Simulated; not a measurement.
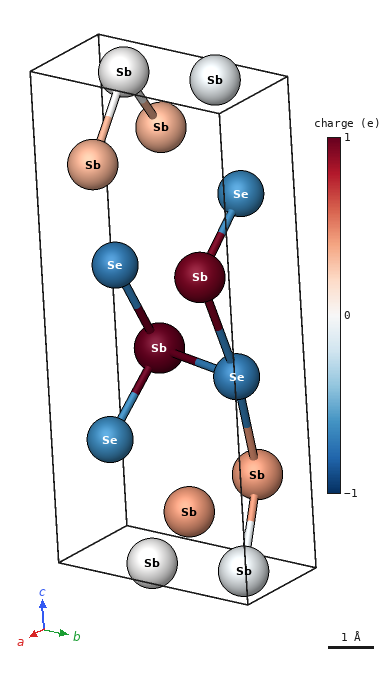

The figure gives a ball-and-stick picture of the atoms, viewed slightly off an axis. The cell (the run's own, in a reduced setting) is drawn as a box. The atoms of this Sb3Se2 cell are coloured by their Bader charge.

The numbers come from DFT, PAW plane waves, RPBE, using wavefunction cutoff 420 eV, k-points about 0.35 Å⁻¹ apart, Methfessel-Paxton smearing of 0.066 eV, no spin polarisation. The pressure of the cell is 14 GPa.

Which atoms are positive and which negative?

Answer. Most positive: Sb; most negative: Se. Charges: about Sb -0.1 to +1.0 e; Se -0.7 to -0.6 e.

Shown is a generated cell, made by substituting some atoms of a known structure, with the atoms shaken, as it stood before any relaxation. It went into a calculation with the program.

At this level of theory the cell isn't at rest (compressed, at 14 GPa and forces up to 3.7 eV/Å), so its distances can differ from those at equilibrium, the more so the softer the solid.

The run behind this (10 atoms in its input) took 2.3 min of wall time on 2 threads (processor not recorded). The program was a development build.
